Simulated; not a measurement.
# NiPt3: a trial structure relaxed, part 2 of 2

Where does this trial cell of NiPt3 go when cell and atoms are let free?

DFT PBE, scalar-relativistic, plane waves, PAW. The steps go on from the part before.

## 4. Final relaxation

The end of the coarse run is made exact in the group found at a tolerance of 0.06 Å and reduced to its primitive cell.

Input file input.yaml:

```yaml
crystal:
  lattice:
    - [2.7475583996, 0.0, 0.0]
    - [-1.3737791998, 2.3794553725, 0.0]
    - [0.0, 0.0, 8.9862844369]
  atoms:
    - { symbol: Ni, position: [0.3333333333, 0.6666666667, 0.5], spin: 1.03 }
    - { symbol: Pt, position: [0.3333333333, 0.6666666667, 0.0], spin: 0.25 }
    - { symbol: Pt, position: [0.6666666667, 0.3333333333, 0.2673996395], spin: 0.25 }
    - { symbol: Pt, position: [0.6666666667, 0.3333333333, 0.7326003605], spin: 0.25 }
basis:
  ecutwfc: 420
kpoints:
  mp_grid: { grid: [18, 18, 6] }
hamiltonian:
  xc: pbe
scf:
  occupations: { method: gaussian, width: 0.1 }
output:
  forces: true
  stress: true
  eigenvalues: true
  populations: true
  write_density: true
  write_potential: true
  elf: true
  volumetric_format: npy
magnetization:
  spin_polarized: true
relax:
  adjacent_minimum: "off"
  f_tol: 0.01
  max_steps: 80
  cell: { stress_tol: 0.05 }
```

Command:

```sh
$ dft run input.yaml --threads 1 --pin off --max-ram 2560MiB --backend cpu --events-out ev --progress --plain --runs-dir out
```

The log of the run:

```text
Warning: RAYON_NUM_THREADS=1 ignored (pool sized by the plan → 1); use --threads N
Engine: dft, x86_64-unknown-linux-gnu
Pseudopotentials: kind: paw
Pseudopotential: Ni, paw, valence charge 18, recommended cutoff 420 eV (normal), Ni.paw
Pseudopotential: Pt, paw, valence charge 18, recommended cutoff 420 eV (normal), Pt.paw
Functional definition: PBE
  parameter kappa = 0.804
  parameter beta = 0.06672455060314922
  exchange = pbe_x(kappa = kappa, mu = beta*pi^2/3)
  correlation = pbe_c(beta = beta)
Crystal: 4 atoms, lattice volume = 58.750 Å³
Basis set: ecut = 420 eV, 1153 PW (Γ), exchange–correlation on 40×40×128 points (8 copies of the dense FFT grid, shifted against one another)
Bands: 45, of which v1, the nominal top of the filled ones, is band 36 counted from 1 (35 counted from 0)
Symmetry: 12 space group operations
Space group: P-6m2 (ITA 187), of the structure as read, at distance tolerance 3.9e-5 Å
Magnetic group: BNS 187.209 (UNI 1439), of the structure as read, at distance tolerance 3.9e-5 Å
k-points: 148 of 1944 (time reversal used)
Non-local potential: Ni, projectors of the file, l = 0: 3, l = 1: 2, l = 2: 3, l = 3: 1
Non-local potential: Pt, projectors of the file, l = 0: 3, l = 1: 2, l = 2: 2, l = 3: 1
PAW form: soft (Blöchl's): semilocal exchange-correlation on the pseudo side does not see the compensation charge
PAW one-centre angular grid: Ni, 590 points (default); XC on 64 Gauss nodes
PAW one-centre angular grid: Pt, 590 points (default); XC on 64 Gauss nodes
Initial density: superposition of atomic densities (chi_scale 0.1, normalization cell)
Starting moments: Σ|m| = 1.78 μB on 4 of 4 sites
Initial wavefunctions: pseudopotential atomic-orbital guess
Functional: x = pbe(κ = 0.804, μ = 0.2195149727645171), c = pbe(β = 0.06672455060314922)
SCF iter   1: F=—  HF=-43407.747437 eV  |F-HF|=—  |Δ(HF+E_count)|=         —  Δρ=4.41e-2 (↑4.22e-2 ↓4.41e-2)  dr2=7.80e0  dr2_m=1.90e-2  M=1.554 μB ∫|m|=1.594 μB  β_m=0.30  ethr=3.10e-3  ⟨swp⟩=5.8  Hψ=44093  notcnv=0  defer=144
Mixer restart at iter 1: flushing history
preconditioner: auto → Kerker (q_TF=auto, 2.822 Å⁻¹)  [metal: Δε(μ)=0.003 eV  Ē_g=9.476 eV  σ=0.100 eV  W_gap=0.02  n_scr=26 (ndim 8)  ℏωp=30.6 eV  f_vac=0.000  D(μ)=8.40/eV (n_scr^D=134)]
spin=Collinear: Kerker preconditioning applied to the charge; magnetization (m = ρ↑ − ρ↓) channel mixes plain (no charge-response kernel on spin).
SCF iter   2: F=—  HF=-43408.289825 eV  |F-HF|=—  |Δ(HF+E_count)|=   5.42e-1  Δρ=3.40e-2 (↑2.98e-2 ↓3.40e-2)  dr2=5.42e0  dr2_m=1.18e-2  M=1.500 μB ∫|m|=1.553 μB  β_m=0.65  ethr=3.10e-3  ⟨swp⟩=2.0  Hψ=17288  notcnv=0  defer=749
SCF iter   3: F=—  HF=-43408.753724 eV  |F-HF|=—  |Δ(HF+E_count)|=   4.64e-1  Δρ=1.49e-2 (↑7.77e-3 ↓1.49e-2)  dr2=1.21e0  dr2_m=2.42e-2  M=1.321 μB ∫|m|=1.420 μB  β_m=0.82  ethr=3.10e-3  ⟨swp⟩=2.9  Hψ=22587  notcnv=0  defer=759
SCF iter   4: F=—  HF=-43408.792844 eV  |F-HF|=—  |Δ(HF+E_count)|=   3.91e-2  Δρ=4.84e-2 (↑3.03e-2 ↓4.84e-2)  dr2=2.70e0  dr2_m=4.94e-2  M=1.444 μB ∫|m|=1.527 μB  β_m=0.57  ethr=1.68e-3  ⟨swp⟩=2.5  Hψ=19060  notcnv=0  defer=746  recentre
SCF iter   5: F=—  HF=-43408.695072 eV  |F-HF|=—  |Δ(HF+E_count)|=   9.78e-2  Δρ=3.46e-3 (↑3.46e-3 ↓2.63e-3)  dr2=1.52e-1  dr2_m=3.80e-4  M=1.372 μB ∫|m|=1.464 μB  β_m=0.62  ethr=1.68e-3  ⟨swp⟩=2.2  Hψ=26983  notcnv=0  defer=736
SCF iter   6: F=—  HF=-43408.708752 eV  |F-HF|=—  |Δ(HF+E_count)|=         —  Δρ=1.00e-2 (↑5.18e-3 ↓1.00e-2)  dr2=1.86e-2  dr2_m=2.92e-2  M=1.565 μB ∫|m|=1.661 μB  β_m=0.62  ethr=2.11e-4  ⟨swp⟩=1.0  Hψ=15560  notcnv=0  defer=736
Mixer restart at iter 6: flushing history
SCF iter   7: F=—  HF=-43408.715046 eV  |F-HF|=—  |Δ(HF+E_count)|=   6.29e-3  Δρ=4.46e-3 (↑4.46e-3 ↓1.10e-3)  dr2=4.62e-3  dr2_m=3.32e-3  M=1.555 μB ∫|m|=1.655 μB  β_m=0.68  ethr=2.59e-5  ⟨swp⟩=2.0  Hψ=25153  notcnv=0  defer=748
SCF iter   8: F=—  HF=-43408.715048 eV  |F-HF|=—  |Δ(HF+E_count)|=   2.03e-6  Δρ=8.08e-3 (↑1.38e-3 ↓8.08e-3)  dr2=3.95e-2  dr2_m=8.92e-3  M=1.628 μB ∫|m|=1.732 μB  β_m=0.55  ethr=6.42e-6  ⟨swp⟩=2.0  Hψ=26280  notcnv=0  defer=735  recentre
SCF iter   9: F=—  HF=-43408.712858 eV  |F-HF|=—  |Δ(HF+E_count)|=   2.19e-3  Δρ=8.63e-4 (↑8.57e-4 ↓8.63e-4)  dr2=6.95e-4  dr2_m=3.49e-4  M=1.603 μB ∫|m|=1.709 μB  β_m=0.79  ethr=6.42e-6  ⟨swp⟩=2.0  Hψ=26798  notcnv=0  defer=744
SCF iter  10: F=—  HF=-43408.712789 eV  |F-HF|=—  |Δ(HF+E_count)|=   6.91e-5  Δρ=7.88e-4 (↑1.33e-4 ↓7.88e-4)  dr2=4.19e-4  dr2_m=6.62e-5  M=1.599 μB ∫|m|=1.707 μB  β_m=0.89  ethr=9.65e-7  ⟨swp⟩=2.0  Hψ=15741  notcnv=0  defer=741
SCF iter  11: F=—  HF=-43408.712819 eV  |F-HF|=—  |Δ(HF+E_count)|=   3.05e-5  Δρ=5.09e-4 (↑1.13e-4 ↓5.09e-4)  dr2=2.17e-4  dr2_m=2.28e-5  M=1.599 μB ∫|m|=1.707 μB  β_m=0.81  ethr=5.82e-7  ⟨swp⟩=1.0  Hψ=13320  notcnv=0  defer=740
SCF iter  12: F=—  HF=-43408.712811 eV  |F-HF|=—  |Δ(HF+E_count)|=   8.08e-6  Δρ=1.02e-4 (↑1.89e-5 ↓1.02e-4)  dr2=9.24e-6  dr2_m=9.97e-7  M=1.601 μB ∫|m|=1.709 μB  β_m=0.91  ethr=3.02e-7  ⟨swp⟩=1.8  Hψ=13893  notcnv=0  defer=739
SCF iter  13: F=—  HF=-43408.712810 eV  |F-HF|=—  |Δ(HF+E_count)|=   1.34e-6  Δρ=1.35e-5 (↑4.89e-6 ↓1.35e-5)  dr2=1.14e-7  dr2_m=3.48e-8  M=1.602 μB ∫|m|=1.710 μB  β_m=0.95  ethr=1.28e-8  ⟨swp⟩=2.0  Hψ=14738  notcnv=0  defer=739
SCF iter  14: F=—  HF=-43408.712810 eV  |F-HF|=—  |Δ(HF+E_count)|=   1.30e-8  Δρ=5.33e-6 (↑1.29e-6 ↓5.33e-6)  dr2=2.85e-8  dr2_m=3.42e-9  M=1.602 μB ∫|m|=1.710 μB  β_m=0.94  ethr=1.59e-10  ⟨swp⟩=1.7  Hψ=14875  notcnv=0  defer=739
SCF iter  15: F=-43408.712810 eV  HF=-43408.712810 eV  |F-HF|=1.19e-8  |Δ(HF+E_count)|=  4.80e-10  Δρ=2.45e-6 (↑6.79e-7 ↓2.45e-6)  dr2=1.23e-8  dr2_m=6.66e-10  M=1.602 μB ∫|m|=1.710 μB  ethr=3.96e-11  ⟨swp⟩=11.2  Hψ=83951  notcnv=0
SCF 1 converged in 15 iterations: F = -43408.712810 eV  dr2 = 1.23e-8
relax step   1: F+E_penalty+E_count = -43408.71281007 eV  Δ(F+E_penalty+E_count) = +0.000e0 eV  max|allowed force component| = 6.113e-2 eV/Å  Δτ_max = 0.0000 Å  P = +0.772 GPa  Ω = 58.750 Å³  (15 SCF iters, dr2 threshold 1.00e-7 eV, accepted)
[... 20 lines left out ...]
relax step   2: F+E_penalty+E_count = -43408.71093061 eV  Δ(F+E_penalty+E_count) = +1.879e-3 eV  max|allowed force component| = 1.029e-1 eV/Å  Δτ_max = 0.0171 Å  P = -1.460 GPa  Ω = 59.376 Å³  energy of the carried Pulay correction = -2.777e-4 eV  (10 SCF iters, dr2 threshold 4.00e-7 eV, rejected (line search))
[... 22 lines left out ...]
relax step   3: F+E_penalty+E_count = -43408.71405481 eV  Δ(F+E_penalty+E_count) = -1.245e-3 eV  max|allowed force component| = 5.870e-3 eV/Å  Δτ_max = 0.0067 Å  P = -0.083 GPa  Ω = 58.984 Å³  energy of the carried Pulay correction = -1.043e-4 eV  (15 SCF iters, accepted)
[... 16 lines left out ...]
relax step   4: F+E_penalty+E_count = -43408.71410601 eV  Δ(F+E_penalty+E_count) = -5.120e-5 eV  max|allowed force component| = 1.792e-3 eV/Å  Δτ_max = 0.0007 Å  P = -0.088 GPa  Ω = 58.987 Å³  energy of the carried Pulay correction = -1.055e-4 eV  (11 SCF iters, dr2 threshold 8.01e-8 eV, accepted)
[... 15 lines left out ...]
relax step   5: F+E_penalty+E_count = -43408.71414409 eV  Δ(F+E_penalty+E_count) = -3.808e-5 eV  max|allowed force component| = 5.031e-4 eV/Å  Δτ_max = 0.0001 Å  P = -0.007 GPa  Ω = 58.969 Å³  energy of the carried Pulay correction = -9.739e-5 eV  (12 SCF iters, dr2 threshold 5.13e-8 eV, accepted)
[... 15 lines left out ...]
relax step   6: F+E_penalty+E_count = -43408.71422327 eV  Δ(F+E_penalty+E_count) = -7.918e-5 eV  max|allowed force component| = 4.988e-4 eV/Å  Δτ_max = 0.0000 Å  P = -0.009 GPa  Ω = 58.969 Å³  stress off target by 1.09e-2 GPa  SCF on the basis re-selected at this cell (its energy is not comparable with the rows above)  (11 SCF iters)
basis re-selected at this cell: Δ(F+E_penalty+E_count) = -7.918e-5 eV, ΔP = -0.001 GPa vs the last step (what re-selecting the basis moved, of the pressure what is left beyond the Pulay correction that the steps carried, after the strain that the cell walked since its last selection, with what the two solves' SCF thresholds leave and, on support functions, any second-order correction that the steps lacked; it is no measure of the basis error at this ecutwfc). This SCF's stress stands 1.09e-2 GPa from its target on what of the cell is left free (relax.cell.stress_tol is 5.00e-2 GPa) and its largest allowed force component is 4.99e-4 eV/Å (relax.f_tol is 1.00e-2 eV/Å): within both
SCF converged after 11 iterations
Magnetization: 1.5733 μB (36.7866 up, 35.2134 down)
Absolute magnetization: 1.6815 μB (∫|ρ↑−ρ↓|, with the PAW one-centre terms)
Spin contamination: 0.0435 ħ² per cell (⟨S²⟩ above its minimum at these occupations)
Per-site moments (μB) at R_I (Å): [(0.916792414894421, 1.0836604065339366), (0.17215648355442337, 1.132535639702566), (0.2597844522142166, 1.083660406533937), (0.2597844522142165, 1.0836604065339366)]
Free energy (F): -43408.714223 eV
Harris-Foulkes:  -43408.714223 eV  (|F-HF|=7.28e-12)
Internal energy: -43408.671588 eV  (E = F + TS)
E sigma→0 (E₀):  -43408.692906 eV
Entropy (-TS):   -0.042635 eV (-10.659 meV/atom)
Fermi energy:    21.033725 eV
--- Per-component energies (eV) ---
  E_band       = -735.232039
  E_kinetic    = 2192.376991
  E_local      = -8419.101517  (includes V_loc(G=0)·N_el)
  E_nonlocal   = 1238.116236
  E_hartree    = 3332.253147
  E_xc         = -869.026441
  E_vxc        = -1016.355308  (∫ρ·V_xc dr)
  E_paw        = -29993.934383  (= ΣΔE_a)
  E_vpaw       = -1394.775951  (= ΣTr[D̂ρ^β])
  E_aug_tail   = 0.001075  (compensation charges beyond the density's cutoff)
  E_ewald      = -10889.356696
  E_smearing   = -0.042635  (= −TS)
  E_closure    = 0.000000  (closes the sum)
  Σ components = -43408.714223   (vs F -43408.714223, Δ=0.00e0)
--- Forces (eV/Å), atoms counted from 1 ---
  atom   1  Ni     0.00000000     0.00000000     0.00000000
  atom   2  Pt     0.00000000     0.00000000     0.00000000
  atom   3  Pt    -0.00000000    -0.00000000     0.00049877
  atom   4  Pt     0.00000000    -0.00000000    -0.00049877
  max |Σ_I F_I| component: 3.70e-17 eV/Å
--- Stress (GPa, compression-positive) ---
       -0.007431      -0.000000       0.000000
       -0.000000      -0.007431       0.000000
        0.000000       0.000000      -0.010900
  P = ⅓ Tr σ = -0.0086 GPa (-0.086 kbar)
--- Band table (eV; the first three rows and the last of 296) ---
  k-point 0 ↑: bands = ["-82.6072", "-77.4917", "-77.4915", "-77.2734", "-43.1614", "-42.8814", "-42.8814", "-31.7060", "-31.6697", "-31.5624", "-31.5624", "-31.5616", "-31.5616", "-31.3699", "-31.3699", "-31.3595", "11.3636", "12.8359", "13.4037", "14.9710", "16.9419", "17.0328", "17.3588", "17.3588", "17.4699", "17.4699", "17.7069", "17.7069", "18.6548", "18.7673", "18.7673", "18.9225", "18.9225", "19.9195", "19.9195", "20.1879", "20.1879", "20.5763", "20.5763", "20.7332", "26.3216", "33.4782", "33.9185", "36.4076", "36.4854"]
[... 3 lines left out ...]
--- Relaxed structure (5 steps of the walk, 4 accepted, 1 SCFs on fresh bases) ---
  F+E_penalty+E_count = -43408.71422327 eV   max|allowed force component| = 4.988e-4 eV/Å   (the final SCF, on the basis selected at the relaxed cell)
  cell:  # Å, volume = 58.9685 Å³
    - [2.7455409447334933, 0.0, 0.0]
    - [-1.3727704723667467, 2.3777082052695326, 0.0]
    - [0.0, 0.0, 9.033035513768432]
  atoms:
    - { symbol: Ni, position: [0.3333333333333333, 0.6666666666666667, 0.5] }
    - { symbol: Pt, position: [0.3333333333333333, 0.6666666666666667, -2.4130154795312082e-20] }
    - { symbol: Pt, position: [0.6666666666666667, 0.33333333333333337, 0.2680806488075558] }
    - { symbol: Pt, position: [0.6666666666666667, 0.33333333333333337, 0.7319193511924441] }
--- Löwdin populations: 4 sites ---
  site symbol       q [e]    m [muB]
     0     Ni     17.5979     0.8915
     1     Pt     17.9025     0.1719
     2     Pt     17.9255     0.2768
     3     Pt     17.9255     0.2768
  spilling = 0.009009 (of n_electrons = 72.000000)
```

Run time: 4.1 min. Hardware: 1 thread of AMD EPYC 9R45 (Zen 5), shared host; peak memory 0.82 GiB.

Step by step:

| step | E - E(step 1) (eV/cell) | largest force component (eV/Å) | pressure (GPa) | volume (Å³) |
| --- | --- | --- | --- | --- |
| 1 | 0.0000 | 0.0611 | 0.77 | 58.75 |
| 2 | 0.0019 | 0.1029 | -1.46 | 59.38 |
| 3 | -0.0012 | 0.0059 | -0.08 | 58.98 |
| 4 | -0.0013 | 0.0018 | -0.09 | 58.99 |
| 5 | -0.0013 | 0.0005 | -0.01 | 58.97 |
| 6 | -0.0014 | 0.0005 | -0.01 | 58.97 |

Step 1 is the start. Step 6 repeats the geometry before it on a plane-wave basis chosen anew for that cell, so its energy need not be comparable with the rows above. Step 2 was tried and not accepted.

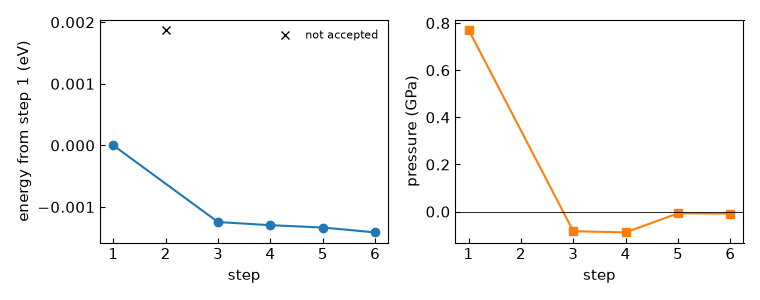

Energy and pressure along the relaxation.

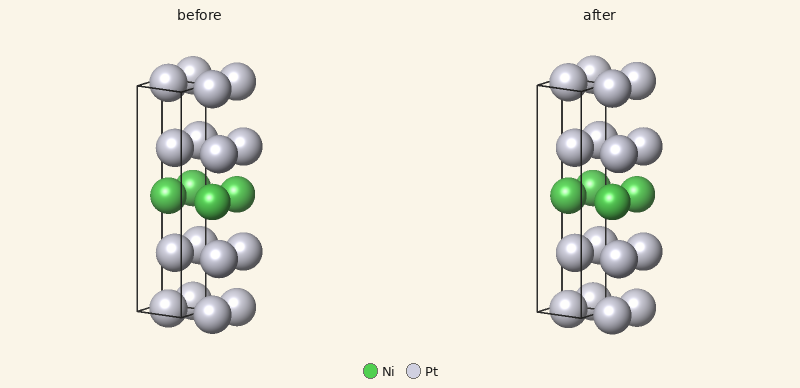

Before and after, at one scale. The change is too small to see at this scale.

|  | before | after | change |
| --- | --- | --- | --- |
| a (Å) | 2.748 | 2.746 | -0.1 % |
| b (Å) | 2.748 | 2.746 | -0.1 % |
| c (Å) | 8.986 | 9.033 | +0.5 % |
| volume (Å³/atom) | 14.69 | 14.74 | +0.4 % |
| shortest distance (Å) | 2.624 | 2.627 | +0.1 % |
| space group (0.01 Å) | P-6m2 | P-6m2 | same |

Forces and stress were held to the start's 12 operations: a distortion of lower symmetry was not tested.

Site by site:

| atom | moment in the atom's sphere (μB) | Löwdin electrons |
| --- | --- | --- |
| Ni1 | 0.92 | 17.60 |
| Pt2 | 0.17 | 17.90 |
| Pt3 | 0.26 | 17.93 |
| Pt4 | 0.26 | 17.93 |

The Löwdin counts miss 0.65 of the 72 electrons, which the atomic orbitals do not span, so they are no charges.

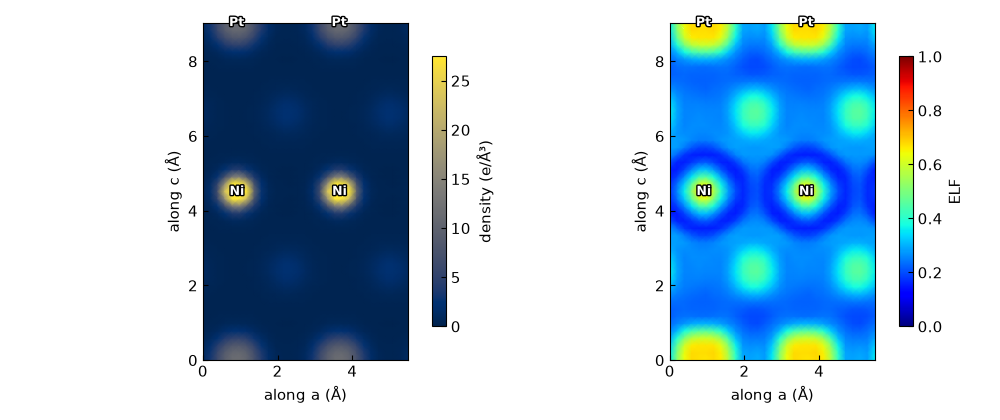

Density (left) and ELF (right) in a lattice plane of the grid's cell (edges 2.75 and 9.03 Å, at 0.667 of the third edge), which holds Ni and Pt. Only atoms in the plane are labelled; the density scale stops at 27.47 e/Å³. Both are smooth fields of the valence electrons: close to the nuclei they are not physical.

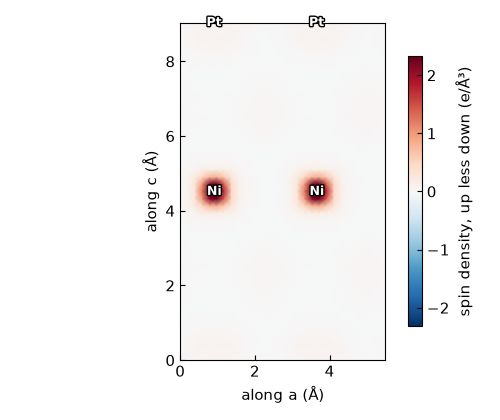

Spin density in a lattice plane of the grid's cell (edges 2.75 and 9.03 Å, at 0.667 of the third edge), which holds Ni and Pt.

## 5. Summary of results

The summary covers parts 1 to 2. Changes of volume or cell count from the first structure of part 1.

| quantity | value |
| --- | --- |
| symmetry at the end (tolerance 0.05 Å) | space group P-6m2 (No. 187) |
| conventional cell | a = 2.746 Å, b = 2.746 Å, c = 9.033 Å, α = 90.00°, β = 90.00°, γ = 120.00° |
| volume | 14.74 Å³/atom |
| energy over the elements | +0.02 eV/atom |
| gap on the mesh | none (metal) |
| total moment | 1.57 μB/cell |

**Reading.** The space group P-6m2 (No. 187) is kept, and the volume per atom grows by 1.1 % from the first guess. The formation energy of this structure is too near zero to say whether it is bound against the elements. No finished test with a distortion of lower symmetry is shown, so the end may be a saddle point. Spin-orbit coupling is left out for Pt. Other magnetic orders were not searched.
